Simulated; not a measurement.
# Antimonene bilayer (AA) in a perpendicular field

Wanted: the out-of-plane response of the antimonene bilayer (AA). A positive field points along +c.

Program: an electronic-structure code. Level of theory: plane-wave DFT, PBE-D3(BJ), built-in PAW (set soft_1); PAW set soft_1, in the first sound run; inputs show where later runs differ. Results are calculated unless marked as measured.

**1. Starting point**

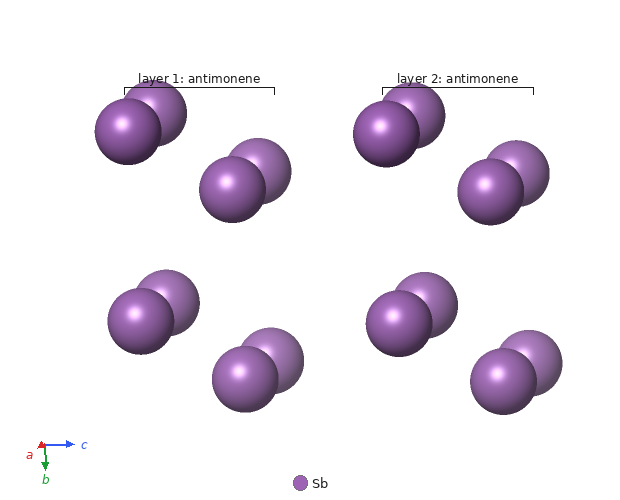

Start, viewed from the side, with the c axis across the page; antimony purple. 2×2×1 cells are drawn.

The cell holds 4 atoms: 4 Sb. Cell: a = 4.120 Å, b = 4.120 Å, c = 43.600 Å, α = 90.0°, β = 90.0°, γ = 120.0°. Regions: layer 1: antimonene, 2 atoms (2 Sb); layer 2: antimonene, 2 atoms (2 Sb). Vacuum lies along c.

**2. Relaxing the slab**

The starting cell is a guess, so the in-plane lattice and the atoms are relaxed first, with the slab cut off from its images along the normal.

File input.yaml:

```yaml
crystal:
  lattice:
    - [4.12, 0.0, 0.0]
    - [-2.06, 3.5680246636, 0.0]
    - [0.0, 0.0, 43.5999999986]
  atoms:
    - { symbol: Sb, position: [0.6666666667, 0.3333333333, 0.4277522936] }
    - { symbol: Sb, position: [0.3333333333, 0.6666666667, 0.4655963303] }
    - { symbol: Sb, position: [0.6666666667, 0.3333333333, 0.5344036697] }
    - { symbol: Sb, position: [0.3333333333, 0.6666666667, 0.5722477064] }
  periodic: [true, true, false]
kpoints:
  mp_grid: { grid: [12, 12, 1] }
hamiltonian:
  xc: pbe
  dispersion: d3bj
  pseudopotentials: { kind: paw, paw: { folder: soft_1 } }
scf:
  occupations: { method: fermi_dirac, width: 0.05 }
  convergence: { dr2_threshold: 1.0e-09 }
relax:
  f_tol: 0.004
  max_steps: 90
  cell: {}
output:
  write_potential: true
  write_density: true
  volumetric_format: npy
```

The run is started by

```sh
$ dft run input.yaml --threads 4 --pin off --max-ram 6144MiB --backend cpu --events-out ev --progress --plain --runs-dir out
```

Numbers of over 12 decimals in the logs are rounded to 6 here.

Log:

```text
Warning: relax.cell: scf.convergence.dr2_threshold = 1e-9 eV is looser than the 1.50551394521e-10 eV advised for a relaxation that steers and ends on the stress (1e-10 eV for each atom of the cell: 4, times the square of relax.cell.stress_2d_tol = 0.05 N/m over 16.3 Å (the atoms' height at the walk's start and 5 Å past either face), 3.067e-2 GPa, over a crystal's default 0.05). What an SCF threshold leaves in a stress goes as its square root, and in the free energy as the threshold itself, and one threshold admits the most on a small cell: [figures from the program's tests cut] Set scf.convergence.dr2_threshold to 1.50551394521e-10 eV or tighter. [rest of the remark cut]
Engine: dft, x86_64-unknown-linux-gnu
Pseudopotentials: kind: paw
Pseudopotential: Sb, paw, valence charge 15, recommended cutoff 420 eV (normal), soft_1/Sb.paw
Functional definition: PBE
  parameter kappa = 0.804
  parameter beta = 0.066725
  exchange = pbe_x(kappa = kappa, mu = beta*pi^2/3)
  correlation = pbe_c(beta = beta)
Crystal: 4 atoms, lattice volume = 640.931 Å³
Basis set: ecut = 420 eV, 12397 PW (Γ), exchange–correlation on 60×60×600 points (8 copies of the dense FFT grid, shifted against one another)
Bands: 36, of which v1, the nominal top of the filled ones, is band 30 counted from 1 (29 counted from 0)
Symmetry: 12 space group operations
Space group: P-3m1 (ITA 164), of the structure as read, at distance tolerance 8.6e-5 Å
k-points: 19 of 144
Non-local potential: Sb, projectors of the file, l = 0: 2, l = 1: 2, l = 2: 2, l = 3: 1
PAW form: soft (Blöchl's): semilocal exchange-correlation on the pseudo side does not see the compensation charge
PAW one-centre angular grid: Sb, 590 points (default); XC on 64 Gauss nodes
Initial density: superposition of atomic densities (neutral atoms: chi_scale 0, normalization atom)
Initial wavefunctions: pseudopotential atomic-orbital guess
Functional: x = pbe(κ = 0.804, μ = 0.219515), c = pbe(β = 0.066725)
iter 1 solved again at ethr=7.17e-4 eV; its pass at ethr=3.10e-3 eV (dr2=4.30e-1 eV) is discarded
SCF iter   1: F=—  HF=-25939.303957 eV  |F-HF|=—  |Δ(HF+E_count)|=         —  Δρ=8.13e-3  dr2=4.33e-1  ethr=7.17e-4  ⟨swp⟩=2.0  Hψ=5441  notcnv=0
preconditioner: auto → LDOS  [insulator: Δε(μ)=0.370 eV  Ē_g=7.371 eV  σ=0.050 eV  W_gap=0.95  n_scr=66 (ndim 8)  ℏωp=6.6 eV  f_vac=0.753  D(μ)=0.08/eV (n_scr^D=2)  ε∞_Penn≈1.8  β→1.0]
SCF iter   2: F=—  HF=-25939.276140 eV  |F-HF|=—  |Δ(HF+E_count)|=   2.78e-2  Δρ=1.62e-3  dr2=1.38e-1  ethr=7.17e-4  ⟨swp⟩=4.2  Hψ=1126  notcnv=0
SCF iter   3: F=—  HF=-25939.315244 eV  |F-HF|=—  |Δ(HF+E_count)|=   3.91e-2  Δρ=2.55e-3  dr2=5.04e-1  ethr=2.30e-4  ⟨swp⟩=5.1  Hψ=1452  notcnv=0  recentre
SCF iter   4: F=—  HF=-25939.257841 eV  |F-HF|=—  |Δ(HF+E_count)|=   5.74e-2  Δρ=4.74e-4  dr2=1.44e-3  ethr=2.30e-4  ⟨swp⟩=3.8  Hψ=1201  notcnv=0  defer=12
SCF iter   5: F=—  HF=-25939.257934 eV  |F-HF|=—  |Δ(HF+E_count)|=   9.25e-5  Δρ=1.55e-4  dr2=2.13e-4  ethr=2.40e-6  ⟨swp⟩=3.6  Hψ=1603  notcnv=0  defer=12
SCF iter   6: F=—  HF=-25939.257889 eV  |F-HF|=—  |Δ(HF+E_count)|=   4.47e-5  Δρ=3.02e-5  dr2=4.43e-6  ethr=3.55e-7  ⟨swp⟩=3.2  Hψ=1380  notcnv=0  defer=12
SCF iter   7: F=—  HF=-25939.257861 eV  |F-HF|=—  |Δ(HF+E_count)|=   2.78e-5  Δρ=8.27e-6  dr2=4.50e-7  ethr=7.38e-9  ⟨swp⟩=3.1  Hψ=1462  notcnv=0  defer=12
SCF iter   8: F=—  HF=-25939.257862 eV  |F-HF|=—  |Δ(HF+E_count)|=   9.43e-8  Δρ=2.75e-6  dr2=6.59e-8  ethr=7.51e-10  ⟨swp⟩=3.0  Hψ=1423  notcnv=0  defer=12
SCF iter   9: F=—  HF=-25939.257862 eV  |F-HF|=—  |Δ(HF+E_count)|=  9.60e-10  Δρ=8.75e-7  dr2=4.61e-9  ethr=1.10e-10  ⟨swp⟩=2.9  Hψ=1383  notcnv=0  defer=12
SCF iter  10: F=-25939.257862 eV  HF=-25939.257862 eV  |F-HF|=8.40e-10  |Δ(HF+E_count)|=   2.50e-9  Δρ=1.55e-7  dr2=1.95e-10  ethr=1.67e-12  ⟨swp⟩=12.1  Hψ=5193  notcnv=0
SCF 1 converged in 10 iterations: F = -25939.257862 eV  dr2 = 1.95e-10
  Residual-converged pass: ⟨swp⟩=1.1  Hψ=761  notcnv=0  max |occ|·‖R‖ = 6.8e-9 eV (tolerance 1.0e-8 eV)  dr2=1.95e-10  dr2_onsite=2.64e-11  max |Δocc| = 3.2e-13
  greatest PAW one-centre occupation: 0.996 electrons in one spin orbital (limit 2), on the Sb atom at site 2 (counted from 0), in its partial waves of l = 2
relax step   1: F+E_penalty+E_count = -25939.25786154 eV  Δ(F+E_penalty+E_count) = +0.000e0 eV  max|allowed force component| = 1.267e-1 eV/Å  Δτ_max = 0.0000 Å  P = -0.950 N/m  Ω = 640.931 Å³  fix = [c, alpha, beta]  reactions: c -0.000 N/m  (10 SCF iters, accepted)
Crystal: 4 atoms, lattice volume = 632.096 Å³
Basis set: ecut = 420 eV, 12277 PW (Γ), exchange–correlation on 60×60×600 points (8 copies of the dense FFT grid, shifted against one another)
Initial density: handed on by an earlier stage of this run
Initial wavefunctions: those handed on with the density
iter 1 solved again at ethr=5.10e-5 eV; its pass at ethr=3.10e-3 eV (dr2=3.06e-2 eV) is discarded
SCF iter   1: F=—  HF=-25939.239350 eV  |F-HF|=—  |Δ(HF+E_count)|=         —  Δρ=2.92e-3  dr2=2.98e-2  ethr=5.10e-5  ⟨swp⟩=3.0  Hψ=4779  notcnv=0
preconditioner: auto → LDOS  [insulator: Δε(μ)=0.209 eV  Ē_g=7.483 eV  σ=0.050 eV  W_gap=0.72  n_scr=66 (ndim 8)  ℏωp=6.6 eV  f_vac=0.766  D(μ)=0.82/eV (n_scr^D=6)  ε∞_Penn≈1.8  β→1.0]
SCF iter   2: F=—  HF=-25939.241892 eV  |F-HF|=—  |Δ(HF+E_count)|=   2.54e-3  Δρ=5.60e-4  dr2=3.04e-3  ethr=4.96e-5  ⟨swp⟩=3.4  Hψ=1560  notcnv=0
SCF iter   3: F=—  HF=-25939.241180 eV  |F-HF|=—  |Δ(HF+E_count)|=   7.12e-4  Δρ=1.73e-4  dr2=1.07e-3  ethr=5.07e-6  ⟨swp⟩=3.1  Hψ=1421  notcnv=0
SCF iter   4: F=—  HF=-25939.241063 eV  |F-HF|=—  |Δ(HF+E_count)|=   1.17e-4  Δρ=8.68e-5  dr2=9.05e-5  ethr=1.78e-6  ⟨swp⟩=2.6  Hψ=912  notcnv=0
SCF iter   5: F=—  HF=-25939.241035 eV  |F-HF|=—  |Δ(HF+E_count)|=   2.80e-5  Δρ=2.34e-5  dr2=3.47e-6  ethr=1.51e-7  ⟨swp⟩=3.3  Hψ=1400  notcnv=0
SCF iter   6: F=—  HF=-25939.241016 eV  |F-HF|=—  |Δ(HF+E_count)|=   1.90e-5  Δρ=6.24e-6  dr2=6.28e-7  ethr=5.78e-9  ⟨swp⟩=2.9  Hψ=1431  notcnv=0
SCF iter   7: F=—  HF=-25939.241016 eV  |F-HF|=—  |Δ(HF+E_count)|=   1.29e-7  Δρ=1.58e-6  dr2=3.60e-8  ethr=1.05e-9  ⟨swp⟩=3.8  Hψ=1485  notcnv=0
SCF iter   8: F=-25939.241016 eV  HF=-25939.241016 eV  |F-HF|=4.98e-9  |Δ(HF+E_count)|=   2.41e-8  Δρ=2.72e-7  dr2=4.76e-10  ethr=1.67e-12  ⟨swp⟩=10.6  Hψ=5989  notcnv=0
SCF 2 converged in 8 iterations: F = -25939.241016 eV  dr2 = 4.76e-10
[...]
SCF iter   3: F=—  HF=-25939.265563 eV  |F-HF|=—  |Δ(HF+E_count)|=   2.81e-4  Δρ=4.15e-4  dr2=1.26e-2  ethr=8.78e-6  ⟨swp⟩=3.6  Hψ=1586  notcnv=0  recentre
SCF iter   4: F=—  HF=-25939.264354 eV  |F-HF|=—  |Δ(HF+E_count)|=   1.21e-3  Δρ=1.51e-4  dr2=1.89e-3  ethr=8.78e-6  ⟨swp⟩=2.5  Hψ=936  notcnv=0
SCF iter   5: F=—  HF=-25939.264149 eV  |F-HF|=—  |Δ(HF+E_count)|=   2.05e-4  Δρ=2.54e-5  dr2=1.62e-5  ethr=3.15e-6  ⟨swp⟩=2.6  Hψ=931  notcnv=0
SCF iter   6: F=—  HF=-25939.264147 eV  |F-HF|=—  |Δ(HF+E_count)|=   1.72e-6  Δρ=8.08e-6  dr2=1.69e-6  ethr=2.69e-8  ⟨swp⟩=3.1  Hψ=1415  notcnv=0
SCF iter   7: F=—  HF=-25939.264120 eV  |F-HF|=—  |Δ(HF+E_count)|=   2.72e-5  Δρ=3.46e-6  dr2=1.92e-7  ethr=2.82e-9  ⟨swp⟩=3.5  Hψ=1428  notcnv=0
SCF iter   8: F=—  HF=-25939.264120 eV  |F-HF|=—  |Δ(HF+E_count)|=   2.54e-8  Δρ=1.10e-6  dr2=2.96e-8  ethr=3.20e-10  ⟨swp⟩=3.3  Hψ=1443  notcnv=0
SCF iter   9: F=—  HF=-25939.264120 eV  |F-HF|=—  |Δ(HF+E_count)|=   1.94e-9  Δρ=3.35e-7  dr2=3.51e-9  ethr=4.93e-11  ⟨swp⟩=3.7  Hψ=1468  notcnv=0
SCF iter  10: F=-25939.264120 eV  HF=-25939.264120 eV  |F-HF|=2.58e-10  |Δ(HF+E_count)|=  4.00e-11  Δρ=5.83e-8  dr2=5.64e-11  ethr=1.67e-12  ⟨swp⟩=11.1  Hψ=4855  notcnv=0
SCF 3 converged in 10 iterations: F = -25939.264120 eV  dr2 = 5.64e-11
relax step   3: F+E_penalty+E_count = -25939.26411968 eV  Δ(F+E_penalty+E_count) = -6.258e-3 eV  max|allowed force component| = 1.286e-2 eV/Å  Δτ_max = 0.0324 Å  P = -0.457 N/m  Ω = 636.259 Å³  energy of the carried Pulay correction = +9.737e-5 eV  fix = [c, alpha, beta]  reactions: c -0.000 N/m  (10 SCF iters, accepted)
[...]
relax step   4: F+E_penalty+E_count = -25939.26622551 eV  Δ(F+E_penalty+E_count) = -2.106e-3 eV  max|allowed force component| = 4.985e-2 eV/Å  Δτ_max = 0.0215 Å  P = +0.109 N/m  Ω = 625.844 Å³  energy of the carried Pulay correction = +3.170e-4 eV  fix = [c, alpha, beta]  reactions: c +0.000 N/m  (8 SCF iters, accepted)
[...]
relax step   5: F+E_penalty+E_count = -25939.26680773 eV  Δ(F+E_penalty+E_count) = -5.822e-4 eV  max|allowed force component| = 1.036e-2 eV/Å  Δτ_max = 0.0055 Å  P = -0.017 N/m  Ω = 628.867 Å³  energy of the carried Pulay correction = +2.529e-4 eV  fix = [c, alpha, beta]  reactions: c -0.000 N/m  (7 SCF iters, accepted)
[...]
relax step   6: F+E_penalty+E_count = -25939.26683090 eV  Δ(F+E_penalty+E_count) = -2.317e-5 eV  max|allowed force component| = 3.180e-4 eV/Å  Δτ_max = 0.0037 Å  P = +0.003 N/m  Ω = 628.714 Å³  energy of the carried Pulay correction = +2.561e-4 eV  fix = [c, alpha, beta]  reactions: c +0.000 N/m  (6 SCF iters, accepted)
Initial wavefunctions: pseudopotential atomic-orbital guess (no wavefunctions were taken with the density)
iter 1 solved again at ethr=4.23e-7 eV; its pass at ethr=3.10e-3 eV (dr2=2.54e-4 eV) is discarded
SCF iter   1: F=—  HF=-25939.266609 eV  |F-HF|=—  |Δ(HF+E_count)|=         —  Δρ=1.06e-5  dr2=3.47e-7  ethr=4.23e-7  ⟨swp⟩=5.1  Hψ=6678  notcnv=0
eigensolver tolerance schedule: the retry pair's looser diagonalisation over-reported the residual by 730.80 of it (diagonalisation noise at 0.11 of the residual, at the tolerance the schedule requests for it); recorded, not acted on — ethr = c·dr2/N_el stays at c = 1.0e-1
preconditioner: auto → LDOS  [insulator: Δε(μ)=0.230 eV  Ē_g=7.403 eV  σ=0.050 eV  W_gap=0.78  n_scr=66 (ndim 8)  ℏωp=6.6 eV  f_vac=0.759  D(μ)=0.21/eV (n_scr^D=2)  ε∞_Penn≈1.8  β→1.0]
SCF iter   2: F=—  HF=-25939.266576 eV  |F-HF|=—  |Δ(HF+E_count)|=   3.22e-5  Δρ=7.92e-6  dr2=5.94e-7  ethr=5.78e-10  ⟨swp⟩=4.0  Hψ=2012  notcnv=0
SCF iter   3: F=—  HF=-25939.266576 eV  |F-HF|=—  |Δ(HF+E_count)|=   1.94e-7  Δρ=1.17e-6  dr2=5.66e-8  ethr=5.78e-10  ⟨swp⟩=2.9  Hψ=1302  notcnv=0
SCF iter   4: F=—  HF=-25939.266576 eV  |F-HF|=—  |Δ(HF+E_count)|=   5.08e-9  Δρ=1.15e-6  dr2=1.03e-7  ethr=9.43e-11  ⟨swp⟩=3.4  Hψ=1148  notcnv=0
SCF iter   5: F=—  HF=-25939.266576 eV  |F-HF|=—  |Δ(HF+E_count)|=   8.72e-9  Δρ=4.53e-7  dr2=1.55e-8  ethr=9.43e-11  ⟨swp⟩=1.9  Hψ=776  notcnv=0
SCF iter   6: F=—  HF=-25939.266576 eV  |F-HF|=—  |Δ(HF+E_count)|=   1.22e-9  Δρ=1.39e-7  dr2=1.53e-9  ethr=2.59e-11  ⟨swp⟩=2.0  Hψ=900  notcnv=0
SCF iter   7: F=-25939.266576 eV  HF=-25939.266576 eV  |F-HF|=1.71e-10  |Δ(HF+E_count)|=  9.46e-11  Δρ=2.37e-8  dr2=2.81e-11  ethr=1.67e-12  ⟨swp⟩=14.4  Hψ=4943  notcnv=0
SCF 7 converged in 7 iterations: F = -25939.266576 eV  dr2 = 2.81e-11
relax step   7: F+E_penalty+E_count = -25939.26657616 eV  Δ(F+E_penalty+E_count) = +2.547e-4 eV  max|allowed force component| = 4.238e-4 eV/Å  Δτ_max = 0.0000 Å  P = +0.003 N/m  Ω = 628.714 Å³  fix = [c, alpha, beta]  reactions: c +0.000 N/m  stress off target by 2.51e-3 N/m on what of the cell is left free  SCF on the basis re-selected at this cell (its energy is not comparable with the rows above)  (7 SCF iters)
basis re-selected at this cell: Δ(F+E_penalty+E_count) = +2.547e-4 eV, ΔP = -0.000 N/m vs the last step (what re-selecting the basis moved, of the pressure what is left beyond the Pulay correction that the steps carried, after the strain that the cell walked since its last selection, with what the two solves' SCF thresholds leave and, on support functions, any second-order correction that the steps lacked; it is no m [...]
SCF converged after 7 iterations
Free energy (F): -25939.266576 eV
Harris-Foulkes:  -25939.266576 eV  (|F-HF|=1.71e-10)
Internal energy: -25939.264362 eV  (E = F + TS)
E sigma→0 (E₀):  -25939.265469 eV
Entropy (-TS):   -0.002215 eV (-0.554 meV/atom)
Fermi energy:    -4.190876 eV
--- Per-component energies (eV) ---
  E_band       = -1518.646614
  E_kinetic    = 649.298786
  E_local      = -188043.101087  (includes V_loc(G=0)·N_el)
  E_nonlocal   = 1558.791626
  E_hartree    = 93052.411288
  E_xc         = -393.933181
  E_vxc        = -360.847960  (∫ρ·V_xc dr)
  E_paw        = -18174.123466  (= ΣΔE_a)
  E_vpaw       = -1427.609805  (= ΣTr[D̂ρ^β])
  E_aug_tail   = 0.000551  (compensation charges beyond the density's cutoff)
  E_ewald      = 85412.679384
  E_disp       = -1.288262  (pairwise vdW)
  E_smearing   = -0.002215  (= −TS)
  E_closure    = 0.000000  (closes the sum)
  Σ components = -25939.266576   (vs F -25939.266576, Δ=0.00e0)
--- Forces (eV/Å), atoms counted from 1 ---
  atom   1  Sb     0.00000000    -0.00000000    -0.00028807
  atom   2  Sb     0.00000000     0.00000000     0.00042382
  atom   3  Sb     0.00000000    -0.00000000    -0.00042382
  atom   4  Sb     0.00000000     0.00000000     0.00028807
  max |Σ_I F_I| component: 4.63e-18 eV/Å
--- 2D stress c σ (N/m, compression-positive) ---
        0.002508      -0.000000       0.000000
       -0.000000       0.002508       0.000000
        0.000000       0.000000       0.000000
  P = ½ c Tr σ = 0.0025 N/m
--- Band table (eV; the first three rows and the last of 19) ---
  k-point 0: bands = [... 26 lower, -4.9118, -4.6744, -4.6744, -4.5828, -3.2327, -2.2033, -2.0795, -2.0795, ... 2 higher]
  k-point 1: bands = [... 26 lower, -5.4041, -5.0947, -4.8445, -4.3446, -2.7243, -2.3675, -2.1536, -1.9643, ... 2 higher]
  k-point 2: bands = [... 26 lower, -5.8161, -5.4958, -5.2237, -4.5181, -3.1856, -2.6197, -1.7774, -1.6670, ... 2 higher]
  k-point 18: bands = [... 26 lower, -7.3675, -7.3675, -6.1764, -6.1764, -4.1150, -2.7723, -1.8799, -1.8799, ... 2 higher]
  the weakly bound empty levels are not read free of the cell's end (no_gap_told)
--- Relaxed structure (6 steps of the walk, 5 accepted, 1 SCFs on fresh bases) ---
  F+E_penalty+E_count = -25939.26657616 eV   max|allowed force component| = 4.238e-4 eV/Å   (the final SCF, on the basis selected at the relaxed cell)
  cell:  # Å, volume = 628.7137 Å³
    - [4.080542, 0.0, 0.0]
    - [-2.040271, 3.533853, 0.0]
    - [0.0, 0.0, 43.5999999986]
  atoms:
    - { symbol: Sb, position: [0.666667, 0.333333, 0.428061] }
    - { symbol: Sb, position: [0.333333, 0.666667, 0.465925] }
    - { symbol: Sb, position: [0.666667, 0.333333, 0.534075] }
    - { symbol: Sb, position: [0.333333, 0.666667, 0.571939] }
```

The job ended after 68 s (4 threads of Intel Xeon Platinum 8259CL at 2.50GHz (Skylake/Cascade Lake), shared host; peak memory 1.2 GiB; 4.1 min of CPU time).

The steps of the relaxation:

| step | energy less that of the first step (eV) | largest force component (eV/Å) | volume (Å³) |
| --- | --- | --- | --- |
| 1 | 0.0000 | 0.1267 | 640.93 |
| 2 | 0.0168 | 0.2557 | 632.10 |
| 3 | -0.0063 | 0.0129 | 636.26 |
| 4 | -0.0084 | 0.0498 | 625.84 |
| 5 | -0.0089 | 0.0104 | 628.87 |
| 6 | -0.0090 | 0.0003 | 628.71 |
| 7* | -0.0087 | 0.0004 | 628.71 |

Relaxation steps marked * repeat the geometry before them on a plane-wave basis chosen anew for their cell, so energy and pressure can jump there. Relaxation step 2 was tried and not accepted.

Forces are held to the 12 operations that the run works with; a distortion that breaks them can't arise in this run.

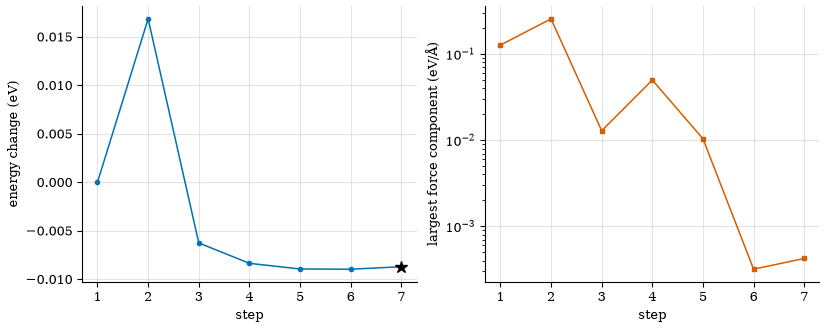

Energy and largest force along the relaxation. Stars mark steps on a basis chosen anew.

| cell as run | before | after | change |
| --- | --- | --- | --- |
| a (Å) | 4.120 | 4.081 | -1.0 % |
| b (Å) | 4.120 | 4.081 | -1.0 % |

The atoms that moved most (Å, along periodic axes as changes of fractional coordinates times the final cell, across vacuum about the mean position):

| atom | dx | dy | dz | length |
| --- | --- | --- | --- | --- |
| Sb2 | 0.000 | 0.000 | 0.014 | 0.014 |
| Sb3 | 0.000 | 0.000 | -0.014 | 0.014 |
| Sb1 | 0.000 | 0.000 | 0.013 | 0.013 |
| Sb4 | 0.000 | 0.000 | -0.013 | 0.013 |

The relaxed structure:

```xyz
4
Lattice="4.0805 0.0000 0.0000 -2.0403 3.5339 0.0000 0.0000 0.0000 43.6000" Properties=species:S:1:pos:R:3
Sb    2.0403    1.1780   18.6634
Sb    0.0000    2.3559   20.3143
Sb    2.0403    1.1780   23.2857
Sb    0.0000    2.3559   24.9366
```

Numbers from this step:

- energy at zero smearing: -25939.2655 eV

The lattice constant a goes from 4.120 to 4.081 Å.

(Continued in part 2 of 3.)

[Logs are printed without paths, hosts, clocks, repeated set-up lines and the standing remarks that a program may print on its own settings, such as how far it seeks lower states.]

[Hosts, paths, dates, database ids (printed as entryN), source tags and the programs' standing remarks are cut or masked in the printed files.]

[Maps of the electrostatic potential energy from the program leave out the sawtooth potential of an applied field or a dipole correction, so their vacuum need not be flat; planar profiles and work functions include it.]
